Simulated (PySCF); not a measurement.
NMR shielding calculation, with input and output: C3H4

The run: NMR shielding calculation of C3H4. Method and program: GIAO KT2/pcSseg-1 NMR shielding, non-relativistic, IEF-PCM benzene (PySCF 2.14.0).

The geometry comes from this level: GFN2-xTB. Figures and captions count atoms from 1; the log counts them from 0 in places.

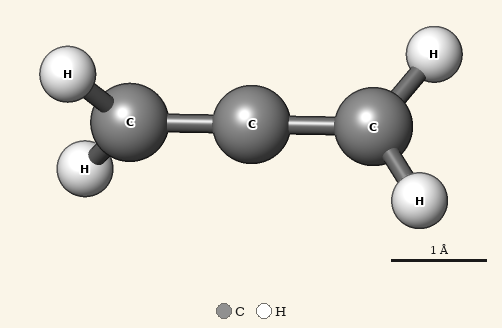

**Figure 1.** The input geometry (ball-and-stick view, seen on its broad side).

Results in brief

- outcome: converged
- total energy: −118.718215 hartree
- HOMO: −6.56 eV
- LUMO: −0.56 eV
- dipole moment: 0.00 D
- isotropic shielding, C: −23.3 to 115.2 ppm
- isotropic shielding, H: 26.8 ppm
- hardware: 1 CPU thread, shared host
- wall time: 3.6 s
- peak memory: 0.32 GiB

Input file
```
{"job": {"kind": "nmr", "xc": "KT2", "basis": "pcSseg-1", "pop": false, "solvent": "benzene"}, "charge": 0, "multiplicity": 1}
C     -1.291459    -0.013403    -0.027198
C      0.001865     0.002861    -0.015530
C      1.295197     0.019009    -0.003743
H     -1.858791     0.521772    -0.771464
H     -1.858488    -0.562834     0.706840
H      1.876656    -0.712738    -0.541278
H      1.848354     0.764951     0.544062
```

The first line tells a small driver script what to run in PySCF; the rest is the geometry in Å.

Command:
```bash
OMP_NUM_THREADS=1 python <driver script> task.json out
```

Log
```
coarse grid: 5744 points
cycle   1  E = -118.6778205675  dE =  2.485e-01  |g| = 3.655e-01  |ddm| = 2.632e+00
cycle   2  E = -118.6641946975  dE =  1.363e-02  |g| = 4.283e-01  |ddm| = 6.443e-01
cycle   3  E = -118.7167167740  dE = -5.252e-02  |g| = 1.409e-02  |ddm| = 3.700e-01
cycle   4  E = -118.7166800703  dE =  3.670e-05  |g| = 1.806e-02  |ddm| = 2.128e-02
cycle   5  E = -118.7167676233  dE = -8.755e-05  |g| = 1.097e-03  |ddm| = 1.472e-02
cycle   6  E = -118.7167679867  dE = -3.634e-07  |g| = 7.054e-05  |ddm| = 1.287e-03
final grid: 55112 points
cycle   7  E = -118.7181951923  dE = -6.545e-05  |g| = 8.465e-03  |ddm| = 4.370e-02
cycle   8  E = -118.7181852051  dE =  9.987e-06  |g| = 1.012e-02  |ddm| = 1.449e-02
cycle   9  E = -118.7182137748  dE = -2.857e-05  |g| = 1.971e-03  |ddm| = 9.216e-03
cycle  10  E = -118.7182148156  dE = -1.041e-06  |g| = 1.902e-04  |ddm| = 1.536e-03
cycle  11  E = -118.7182148250  dE = -9.360e-09  |g| = 1.337e-05  |ddm| = 2.431e-04
cycle  12  E = -118.7182148250  dE = -5.014e-11  |g| = 1.793e-06  |ddm| = 1.642e-05
```

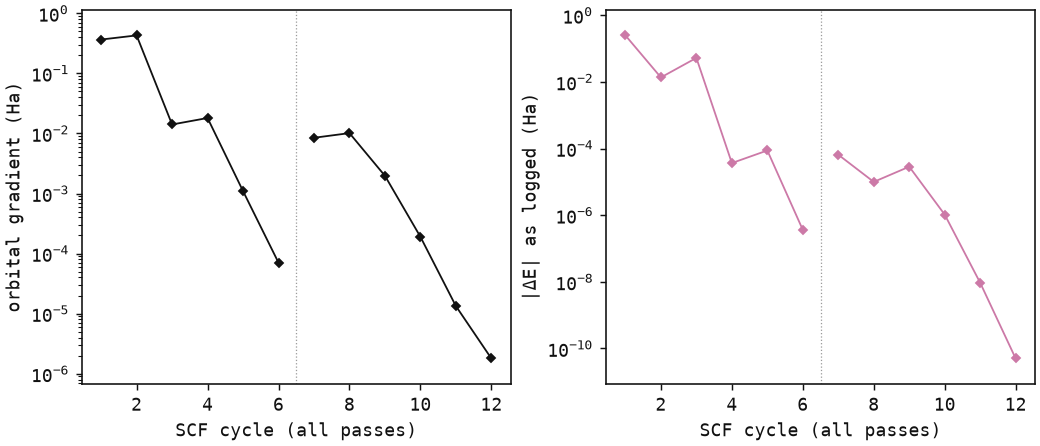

**Figure 2.** Convergence of the self-consistent field: orbital gradient and size of the energy change against the SCF cycle. The dotted line marks the change from a coarse to the final integration grid. The first 6 cycles use a coarse grid, the final grid takes over at cycle 7, and the field converges after 12 cycles in all.

```
converged SCF energy = -118.7182148250

GIAO shielding tensors (ppm)
atom      isotropic    diamagn.    paramagn.     s11        s22        s33       span
  0 C      115.238     262.919    -147.682     35.866    141.060    168.787    132.920
  1 C      -23.275     262.291    -285.566    -45.502    -45.497     21.174     66.676
  2 C      115.228     262.917    -147.689     35.867    141.047    168.771    132.904
  3 H       26.807      30.093      -3.286     24.848     25.627     29.945      5.097
  4 H       26.806      30.162      -3.356     24.848     25.627     29.944      5.096
  5 H       26.804      30.105      -3.301     24.845     25.625     29.942      5.097
  6 H       26.804      30.138      -3.334     24.845     25.625     29.942      5.097
```

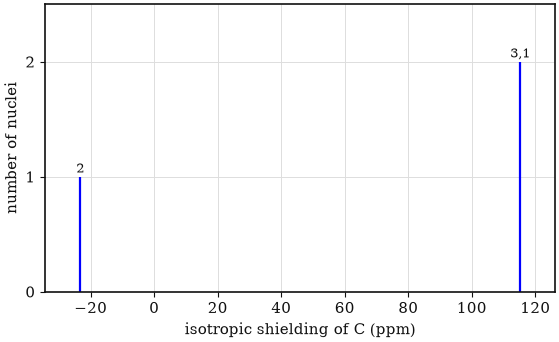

**Figure 3.** Isotropic shieldings of the carbon nuclei in this fixed geometry, labelled by atom number; shielding grows to the right, so chemical shift grows to the left. The least shielded is C2 (−23.3 ppm), the most shielded C1 (115.2 ppm).

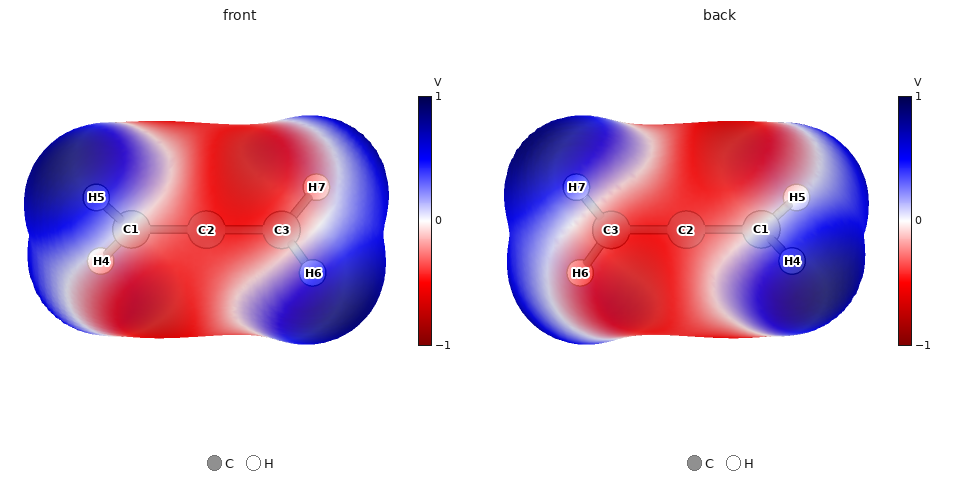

**Figure 4.** The electrostatic potential painted on the density surface at 0.002 e/bohr³, seen face on and from behind; red is negative and blue positive.

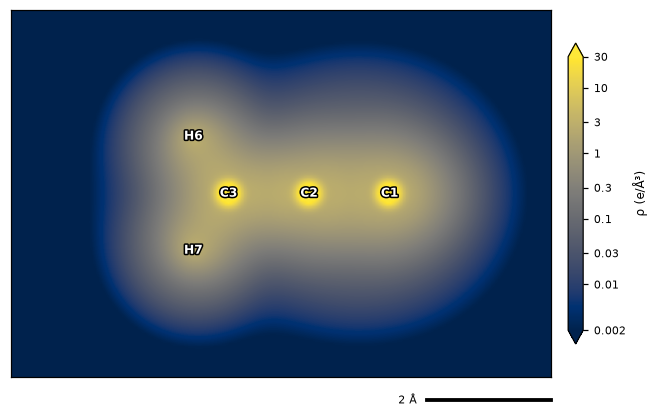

**Figure 5.** Total electron density on the plane of atoms H6, C3 and H7. The section cuts through C and H sites. C–C (1.29 Å): ρ at the midpoint is about 2.4 e/Å³. C–H (1.08 Å): ρ at the midpoint is about 2 e/Å³.

Hardware used: one thread of Intel Xeon Platinum 8581C. The machine was shared with other jobs.
